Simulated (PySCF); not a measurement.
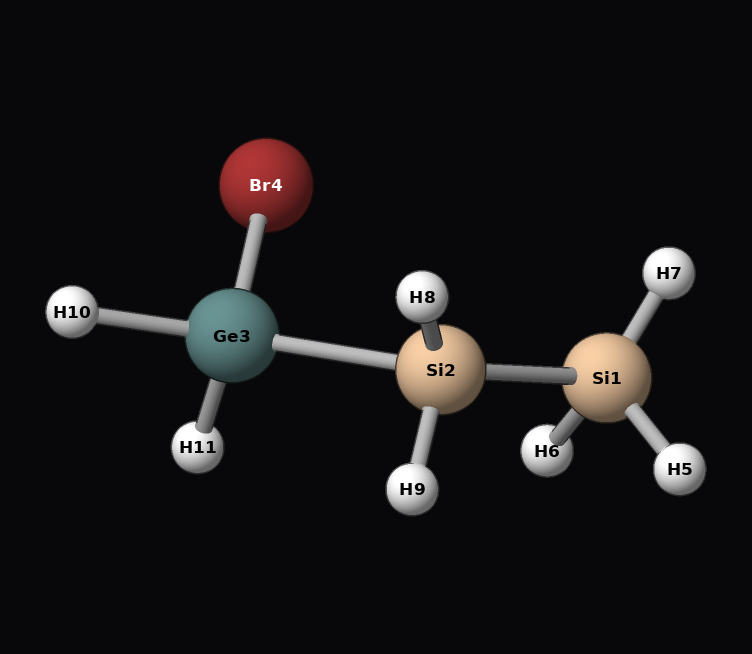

The questions are on isotropic NMR shieldings of the Si atoms. Geometry: a frame of a GFN2-xTB molecular-dynamics simulation, not a minimum. Properties computed with GIAO PBE0/pcSseg-1 NMR shielding, non-relativistic, gas phase (PySCF 2.14.0).

List the isotropic NMR shieldings of the Si atoms.

| atom | σ (ppm) |
| --- | --- |
| Si1 | 452.3 |
| Si2 | 441.3 |

Timing: the PBE0/pcSseg-1 NMR shielding run behind this (11 atoms in its input) took 83 s on one thread (processor not recorded).
